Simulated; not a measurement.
# H-type MoSe2 bilayer (3R stacking) in a perpendicular field, part 2 of 3

Wanted: the out-of-plane response of the H-type MoSe2 bilayer (3R stacking). A positive field points along +c.

Plane-wave DFT, PBE-D4, built-in PAW (the session's first sound run).

So far. Step 2 (Relaxation): The lattice constant a goes from 3.320 to 3.283 Å.

### 3. Single point, field 0

A sawtooth potential applies the field, turning back in the middle of the vacuum. With the dipole correction the typed value is the field outside the slab. The induced dipole is small, so the SCF threshold is tight.

The cell differs from the one that the last finished run ended in (c 51.362 → 27.733 Å).

input.yaml

```yaml
crystal:
  lattice:
    - [3.2833996034, 0.0, 0.0]
    - [-1.6416998017, 2.8435074673, 0.0]
    - [0.0, 0.0, 27.7334078167]
  atoms:
    - { symbol: Se, position: [0.3333333333, 0.6666666667, 0.3245183592] }
    - { symbol: Mo, position: [0.0, 0.0, 0.3848691667] }
    - { symbol: Se, position: [0.3333333333, 0.6666666667, 0.4451212466] }
    - { symbol: Se, position: [0.6666666667, 0.3333333333, 0.5548633675] }
    - { symbol: Mo, position: [0.3333333333, 0.6666666667, 0.6151753311] }
    - { symbol: Se, position: [0.6666666667, 0.3333333333, 0.6754816408] }
kpoints:
  mp_grid: { grid: [18, 18, 1] }
  band_path:
    path: [[0, 0, 0], [0.5, 0, 0], [0.33333333, 0.33333333, 0], [0, 0, 0]]
    npoints: 16
hamiltonian:
  xc: pbe
  dispersion: d4
scf:
  occupations: { method: fermi_dirac, width: 0.05 }
  convergence: { dr2_threshold: 1.0e-10 }
efield:
  axis: 3
  dipole_correction: true
  ramp_position: 0.97
  ramp_width: 0.06
  amplitude: 0
output:
  dos: { projected: true, e_range: [-6, 5] }
  bader: true
  write_potential: true
  write_density: true
  volumetric_format: npy
  elf: true
```

The run is started by

```console
$ dft run input.yaml --threads 4 --pin off --max-ram 6144MiB --backend cpu --events-out ev --progress --plain --runs-dir out
```

Numbers of over 12 decimals in the logs are rounded to 6 here.

The log of the run:

```text
[...]
Crystal: 6 atoms, lattice volume = 258.929 Å³
Basis set: ecut = 420 eV, 5181 PW (Γ)
Bands: 56, of which v1, the nominal top of the filled ones, is band 46 counted from 1 (45 counted from 0)
Symmetry: 6 space group operations
[...]
k-points: 37 of 324 (time reversal used)
[...]
SCF iter   1: F=—  HF=-31794.894064 eV  |F-HF|=—  |Δ(HF+E_count)|=         —  Δρ=3.78e-3  dr2=1.47e-1  ethr=1.77e-3  p=-0.000 e·Å  D=-2.06e-4 V/Å  ΔV_dip=0.01 eV  dr2_dipole=1.78e-4  V_vac-E_F(+/−)=4.26/4.25 eV  ⟨swp⟩=9.8  Hψ=8616  notcnv=0
efield: sawtooth ramp at fractional position 0.9700 (set: `efield.ramp_position`, or a place that a band, a saddle search or an elastic batch's reference lends), width 0.0600; the density the first Hamiltonian is built on has a dipole p = -0.000 e·Å; the dipole correction subtracts the counter field D = -2.06e-4 V/Å, which shifts the + side's vacuum level by +0.01 eV against the − side's; the planar-averaged density in the ramp window peaks in size at 1.7e-5 e/Å³
[...]
SCF iter   2: F=—  HF=-31794.898806 eV  |F-HF|=—  |Δ(HF+E_count)|=   4.74e-3  Δρ=2.75e-3  dr2=1.05e-1  ethr=1.59e-4  p=0.003 e·Å  D=2.06e-3 V/Å  ΔV_dip=-0.06 eV  dr2_dipole=2.33e-5  V_vac-E_F(+/−)=4.57/4.63 eV  ⟨swp⟩=2.8  Hψ=3197  notcnv=0  defer=74
[...]
SCF iter  13: F=-31794.894429 eV  HF=-31794.894429 eV  |F-HF|=5.82e-11  |Δ(HF+E_count)|=    0.00e0  Δρ=7.75e-8  dr2=3.12e-11  ethr=1.00e-12  p=0.003 e·Å  D=2.41e-3 V/Å  ΔV_dip=-0.07 eV  dr2_dipole=4.52e-13  V_vac-E_F(+/−)=4.47/4.53 eV  ⟨swp⟩=10.5  Hψ=7026  notcnv=0
SCF 1 converged in 13 iterations: F = -31794.894429 eV  dr2 = 3.12e-11
[...]
NSCF: frozen V_eff on 49 k-points
efield: sawtooth ramp at fractional position 0.9700 (kept from the solve that this one continues, or follows in the run), width 0.0600; the density the first Hamiltonian is built on has a dipole p = 0.003 e·Å; the dipole correction subtracts the counter field D = 2.41e-3 V/Å, which shifts the + side's vacuum level by -0.07 eV against the − side's; the planar-averaged density in the ramp window peaks in size at 1.4e-5 e/Å³
WARN: The output density's exchange-correlation potential varies sharply where the density is thin. Do not read a vacuum level from v_tot or v_xc, or from such a field of the output density. On a cell that repeats whose density bears no net charge and no dipole along the vacuum's axis use v_es (v_loc + v_h of the components); under efield.dipole_correction with no amplitude use v_es + v_field, which holds any externa [...]
SCF converged after 13 iterations
Free energy (F): -31794.894429 eV
[...]
Internal energy: -31794.894428 eV  (E = F + TS)
E sigma→0 (E₀):  -31794.894429 eV
Entropy (-TS):   -0.000001 eV (-0.000 meV/atom)
Fermi energy:    3.611088 eV
Dipole field:    D = 0.002411 V/Å  (p = 0.003450 e·Å, saw-weighted, corrected)
Work function:   Φ+ = 4.4678 eV   Φ− = 4.5347 eV
Levels:          The Fermi level and band energies are counted from a zero that moves with the ramp; work functions are not
[...]
--- Band table (eV; the first three rows and the last of 37) ---
  k-point 0: bands = [... 42 lower, 1.7391, 1.7391, 2.3116, 3.0811, 5.6678, 5.6678, 5.7702, 5.7702, ... 6 higher]
  k-point 1: bands = [... 42 lower, 1.7232, 1.8915, 2.3165, 3.0361, 5.5492, 5.6295, 5.7134, 5.7403, ... 6 higher]
  k-point 2: bands = [... 42 lower, 1.7102, 2.0175, 2.3072, 2.8723, 5.2711, 5.2974, 5.3555, 5.5147, ... 6 higher]
  k-point 36: bands = [... 42 lower, 0.5773, 0.7166, 2.7886, 2.8617, 4.3421, 4.3986, 5.2950, 5.2982, ... 6 higher]
--- Bader charges: 6 sites ---
  site symbol  charge [e]  shift [e]
     0     Se     -0.4862     0.0005
     1     Mo      0.9701     0.0011
     2     Se     -0.4850     0.0005
     3     Se     -0.4822     0.0005
     4     Mo      0.9692     0.0011
     5     Se     -0.4858     0.0005
  estimated error of the sums over rays = 8.7e-4 e
```

Run time: 23 s. Hardware: 4 threads of Intel Xeon Platinum 8559C (Emerald Rapids), shared host; peak memory 1.2 GiB.

The column dr2 measures how far the density is from self-consistency, as an energy; F and HF (Harris–Foulkes) agree once it is small.

Numbers from this step:

```yaml
dipole_along_the_normal: 0.003450 e·Å
gap_along_the_path: 1.128 eV
smallest_direct_gap_along_the_path: 1.480 eV
step_between_the_vacuum_levels: -0.06685 eV
ionisation_energy_upper_face: 4.998 eV
electron_affinity_upper_face: 3.870 eV
ionisation_energy_lower_face: 5.065 eV
gap_the_smaller_of_path_and_mesh: 1.128 eV
```

Running mean over a fixed 2.7 Å (it still follows the layers) of the planar mean; the ramp of the sawtooth is left out. Table of electron's electrostatic potential energy less the Fermi level by z:

```csv
z (Å),electron's electrostatic potential energy less the Fermi level (eV)
4,4.53
6,4.48
8,0.0336
10,-9.84
12,-7.10
14,-0.689
16,-8.79
18,-9.29
20,0.956
22,4.44
24,4.47
```

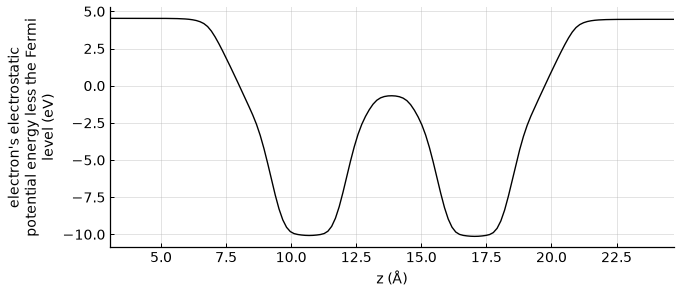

Electron's electrostatic potential energy less the Fermi level against z.

The density of states has structure finer than the step of the table below, so its rows give means over 0.5 eV, whole bins alone (the curve runs from -6 to 2.57 eV). Peaks (eV: height): -4.51: 9.43, -2.58: 9.79, -2.39: 9.56, 1.20: 10.7, 1.39: 13.4, 1.44: 15.2, 1.72: 10.9.

Density of states against energy, zero at the Fermi level of the run, which the smearing sets inside the gap; means over each step:

```csv
energy (eV),density of states (states/eV a cell)
-5.5,5.33
-5.0,2.00
-4.5,6.81
-4.0,4.70
-3.5,5.28
-3.0,4.47
-2.5,7.23
-2.0,4.83
-1.5,6.01
-1.0,2.77
-0.5,0.192
0.0,0
0.5,0.557
1.0,5.86
1.5,8.69
2.0,6.09
```

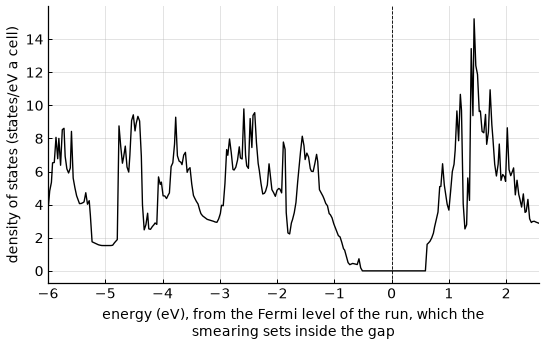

Density of states, plotted against energy.

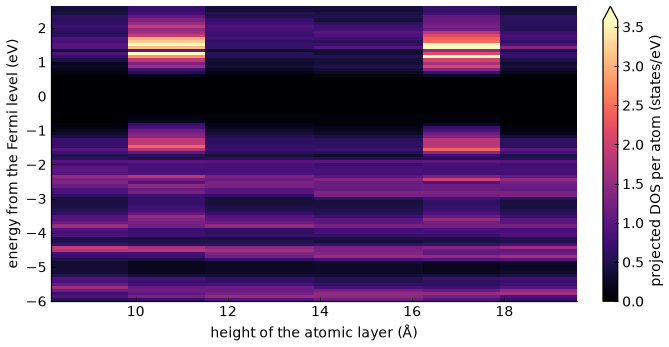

Projected DOS per atom over height of the atomic layer and energy from the Fermi level. Layers: Se Mo Se Se Mo Se from below.

Electronic bands along the path, in eV, zero at the Fermi level of the run, which the smearing sets inside the gap:

```csv
point,band 43,band 44,band 45,band 46,band 47,band 48,band 49,band 50
Γ,-1.87,-1.87,-1.30,-0.53,2.06,2.06,2.16,2.16
M,-1.58,-1.50,-1.47,-1.33,1.14,1.21,1.50,1.64
K,-3.03,-2.89,-0.82,-0.75,0.73,0.79,1.68,1.69
Γ,-1.87,-1.87,-1.30,-0.53,2.06,2.06,2.16,2.16
```

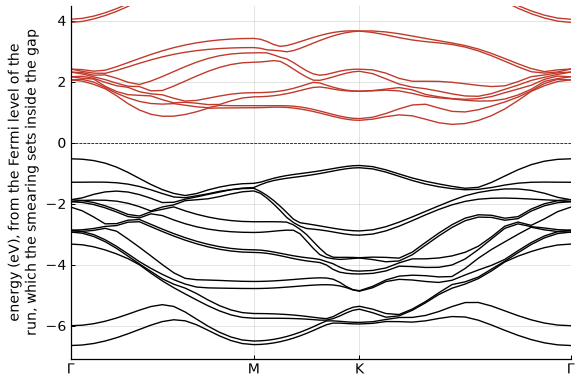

Electronic bands along the path; lines of filled and empty bands in two colours.

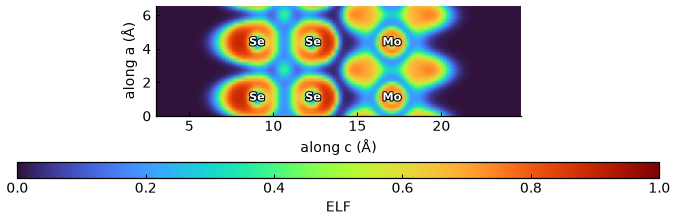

ELF in the ca plane at fractional y = 0.667, with atoms of Se and Mo within 0.2 Å of it. It is the smooth field of the valence electrons, not physical close to the nuclei. The far vacuum is left out of the map.

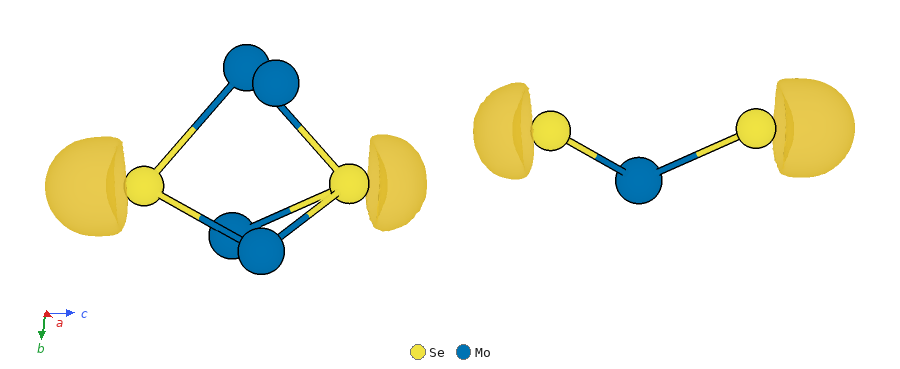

Surface of ELF = 0.81. Bonds to atoms that aren't drawn are left out.

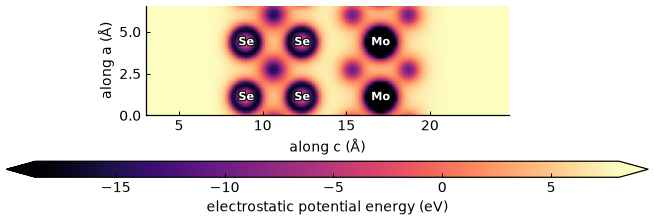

Electrostatic potential energy in the ca plane at fractional y = 0.667, with atoms of Se and Mo within 0.2 Å of it. With pseudopotentials it is smooth inside the atoms' cores, unlike the true potential. The far vacuum is left out of the map.

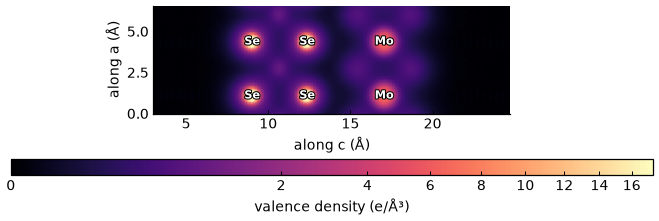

Valence density in the ca plane at fractional y = 0.667, with atoms of Se and Mo within 0.2 Å of it. It is the smooth field of the valence electrons, not physical close to the nuclei. The colour scale is stretched toward low values. The far vacuum is left out of the map.

The gap is 1.13 eV, with the valence edge 5.00 eV and the conduction edge 3.87 eV under the upper vacuum level.

### 4. Atoms held, field 0.1 V/Å

input.yaml, as its differences from that of step 3:

```diff
@@ -28,6 +28,4 @@
   ramp_width: 0.06
-  amplitude: 0
+  amplitude: 0.1
 output:
-  dos: { projected: true, e_range: [-6, 5] }
-  bader: true
   write_potential: true
@@ -35,2 +33 @@
   volumetric_format: npy
-  elf: true
```

The log of the run:

```text
[...]
Crystal: 6 atoms, lattice volume = 258.929 Å³
Basis set: ecut = 420 eV, 5181 PW (Γ)
Bands: 56, of which v1, the nominal top of the filled ones, is band 46 counted from 1 (45 counted from 0)
Symmetry: 6 space group operations
[...]
k-points: 37 of 324 (time reversal used)
[...]
k-point 0: bands = [... 42 lower, 1.7182, 1.7182, 2.3127, 3.0795, 5.6728, 5.6728, 5.7693, 5.7693, ... 6 higher]
  k-point 1: bands = [... 42 lower, 1.7268, 1.8866, 2.3178, 3.0344, 5.5572, 5.6253, 5.7167, 5.7442, ... 6 higher]
  k-point 2: bands = [... 42 lower, 1.7123, 2.0145, 2.3088, 2.8702, 5.2737, 5.3132, 5.3403, 5.5098, ... 6 higher]
  k-point 36: bands = [... 42 lower, 0.6144, 0.6846, 2.8246, 2.8252, 4.3615, 4.3785, 5.2687, 5.3350, ... 6 higher]
[key lines of the parts left out:]
SCF converged after 17 iterations
Free energy (F): -31794.897676 eV
Fermi energy:    3.612239 eV
Dipole field:    D = 0.042973 V/Å  (p = 0.061492 e·Å, saw-weighted, corrected)
```

Wall time 14 s (4 threads); peak memory 1.1 GiB; 56 s of CPU time.

The dipole is 0.0615 e·Å, 0.0580 e·Å from its value without field, and the gap 1.133 eV.

### 5. Atoms held, field -0.1 V/Å

input.yaml, as its differences from that of step 4:

```diff
@@ -28,3 +28,3 @@
   ramp_width: 0.06
-  amplitude: 0.1
+  amplitude: -0.1
 output:
```

The log of the run:

```text
[...]
Crystal: 6 atoms, lattice volume = 258.929 Å³
Basis set: ecut = 420 eV, 5181 PW (Γ)
Bands: 56, of which v1, the nominal top of the filled ones, is band 46 counted from 1 (45 counted from 0)
Symmetry: 6 space group operations
[...]
k-points: 37 of 324 (time reversal used)
[...]
k-point 0: bands = [... 42 lower, 1.7750, 1.7750, 2.3099, 3.0843, 5.6441, 5.6441, 5.7807, 5.7807, ... 6 higher]
  k-point 1: bands = [... 42 lower, 1.7098, 1.9026, 2.3165, 3.0395, 5.5193, 5.6414, 5.6965, 5.7251, ... 6 higher]
  k-point 2: bands = [... 42 lower, 1.7022, 2.0179, 2.3102, 2.8765, 5.2371, 5.2759, 5.3968, 5.5271, ... 6 higher]
  k-point 36: bands = [... 42 lower, 0.5397, 0.7488, 2.7512, 2.8981, 4.3048, 4.4348, 5.2606, 5.3186, ... 6 higher]
[key lines of the parts left out:]
SCF converged after 16 iterations
Free energy (F): -31794.896987 eV
Fermi energy:    3.607573 eV
Dipole field:    D = -0.038156 V/Å  (p = -0.054599 e·Å, saw-weighted, corrected)
```

It took 15 s on 4 threads; peak memory 1.1 GiB; 59 s of CPU time.

The dipole is -0.0546 e·Å, -0.0580 e·Å from its value without field, and the gap 1.114 eV.

### 6. Atoms held, field 0.5 V/Å

input.yaml, as its differences from that of step 5:

```diff
@@ -28,3 +28,3 @@
   ramp_width: 0.06
-  amplitude: -0.1
+  amplitude: 0.5
 output:
```

The log of the run:

```text
[...]
Crystal: 6 atoms, lattice volume = 258.929 Å³
Basis set: ecut = 420 eV, 5181 PW (Γ)
Bands: 56, of which v1, the nominal top of the filled ones, is band 46 counted from 1 (45 counted from 0)
Symmetry: 6 space group operations
[...]
k-points: 37 of 324 (time reversal used)
[...]
k-point 0: bands = [... 42 lower, 1.8508, 1.8508, 2.3111, 3.0902, 5.5540, 5.5540, 5.7751, 5.7751, ... 6 higher]
  k-point 1: bands = [... 42 lower, 1.7773, 1.9228, 2.3325, 3.0449, 5.4175, 5.5907, 5.6171, 5.7102, ... 6 higher]
  k-point 2: bands = [... 42 lower, 1.6607, 1.9844, 2.3499, 2.8823, 5.1015, 5.2289, 5.4991, 5.5254, ... 6 higher]
  k-point 36: bands = [... 42 lower, 0.5645, 0.7561, 2.6698, 2.9627, 4.2065, 4.5154, 5.1422, 5.4731, ... 6 higher]
[key lines of the parts left out:]
SCF converged after 16 iterations
Free energy (F): -31794.968751 eV
Fermi energy:    3.592375 eV
Dipole field:    D = 0.205471 V/Å  (p = 0.294016 e·Å, saw-weighted, corrected)
```

Wall time 16 s (4 threads); peak memory 1.1 GiB; 62 s of CPU time.

The dipole is 0.294 e·Å, 0.291 e·Å from its value without field, and the gap 1.075 eV.

### 7. Single point, field -0.3 V/Å

input.yaml, as its differences from that of step 6:

```diff
@@ -28,4 +28,6 @@
   ramp_width: 0.06
-  amplitude: 0.5
+  amplitude: -0.3
 output:
+  dos: { projected: true, e_range: [-6, 5] }
+  bader: true
   write_potential: true
@@ -33 +35,2 @@
   volumetric_format: npy
+  elf: true
```

The log of the run:

```text
[...]
Crystal: 6 atoms, lattice volume = 258.929 Å³
Basis set: ecut = 420 eV, 5181 PW (Γ)
Bands: 56, of which v1, the nominal top of the filled ones, is band 46 counted from 1 (45 counted from 0)
Symmetry: 6 space group operations
[...]
k-points: 37 of 324 (time reversal used)
[...]
k-point 36: bands = [... 42 lower, 0.4632, 0.8135, 2.6743, 2.9682, 4.2282, 4.5045, 5.1834, 5.3554, ... 6 higher]
--- Bader charges: 6 sites ---
  site symbol  charge [e]  shift [e]
     0     Se     -0.4711     0.0005
     1     Mo      0.9703     0.0011
     2     Se     -0.4926     0.0005
     3     Se     -0.4747     0.0005
     4     Mo      0.9689     0.0011
     5     Se     -0.5008     0.0005
  estimated error of the sums over rays = 8.9e-4 e
[key lines of the parts left out:]
SCF converged after 18 iterations
Free energy (F): -31794.919519 eV
Fermi energy:    3.595197 eV
Dipole field:    D = -0.119328 V/Å  (p = -0.170751 e·Å, saw-weighted, corrected)
```

Wall time 26 s (4 threads); peak memory 1.2 GiB; 1.7 min of CPU time.

The dipole is -0.171 e·Å, -0.174 e·Å from its value without field, and the gap 1.066 eV.

### 8. Response, atoms held

This step: plane-wave DFT, PBE-D4, built-in PAW; response to a field along the normal, atoms held.

The dipoles give the slope, and the difference of two potentials shows where the field is screened.

This step gave:

```
equivalent conductor thickness p/(ε₀AE) : 11.25 Å
distance between the outer atoms        : 9.733 Å
```

Table of dipole of the cell by applied field:

```csv
applied field (V/Å),dipole of the cell (e·Å)
-0.300,-0.171
-0.100,-0.0546
0.000,0.00345
0.100,0.0615
0.500,0.294
```

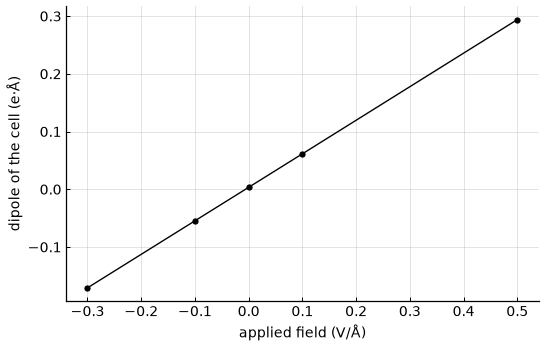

Dipole of the cell against applied field.

Local field over the applied field, running mean. From the potentials at -0.1 and 0.1 V/Å; running mean over 2.5 Å. Table of local field over applied field by z:

```csv
z (Å),local field over applied field
5,0.995
6,0.959
7,0.783
8,0.447
9,0.142
10,0.0429
11,0.0331
12,0.0683
13,0.188
14,0.235
15,0.151
16,0.0513
17,0.0300
18,0.0542
19,0.206
20,0.541
21,0.852
22,0.976
23,0.997
```

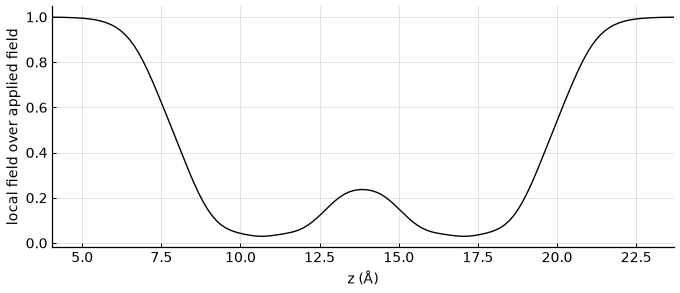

Local field over applied field against z.

The induced electron density oscillates, so the rows of the table below give means over windows of 3.32 Å about each position, cut where the curve ends. Its maxima inside the range that stand out by 2 % of the span (Å: e/Å³ per V/Å): 7.9: 0.00357, 11.4: 3.9e-4, 14.4: 0.00178, 17.8: 5.6e-4. Its minima: 10.0: -5.8e-4, 13.3: -0.00174, 16.3: -3.7e-4, 19.8: -0.00357.

Electrons, planar mean, per unit field. Induced electron density against z; means over each step:

```csv
z (Å),induced electron density (e/Å³ per V/Å)
5.70,3.9e-4
9.02,0.00118
12.34,-5.0e-4
15.66,5.0e-4
18.98,-0.00133
22.30,-2.6e-4
```

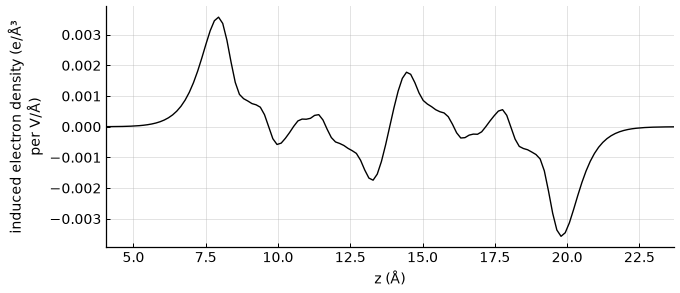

Induced electron density against z.

The smaller of the gaps on the path and on the k-mesh, counted as 0 under 0.03 eV. Table of gap by applied field:

```csv
applied field (V/Å),gap (eV)
-0.300,1.07
-0.100,1.11
0.000,1.13
0.100,1.13
0.500,1.07
```

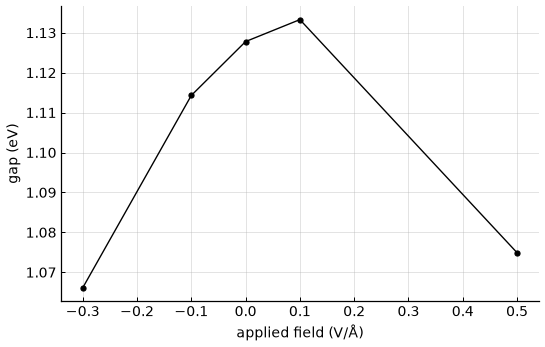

Gap against applied field.

By hand: between -0.1 and 0.1 V/Å the dipole changes by 0.1161 e·Å, a slope of 0.5805 e·Å²/V. A perfect conductor of thickness t has p = ε₀AEt, so t = 180.95 × 0.5805 / 9.336 = 11.25 Å (e/ε₀ = 180.95 V·Å, A in Å²).

The induced dipole is that of a conductor 11.25 Å thick.

[end of part 2 of 3]

[Logs are printed without paths, hosts, clocks, repeated set-up lines and the standing remarks that a program may print on its own settings, such as how far it seeks lower states.]

[Hosts, paths, dates, database ids (printed as entryN), source tags and the programs' standing remarks are cut or masked in the printed files.]

[Maps of the electrostatic potential energy from the program leave out the sawtooth potential of an applied field or a dipole correction, so their vacuum need not be flat; planar profiles and work functions include it.]
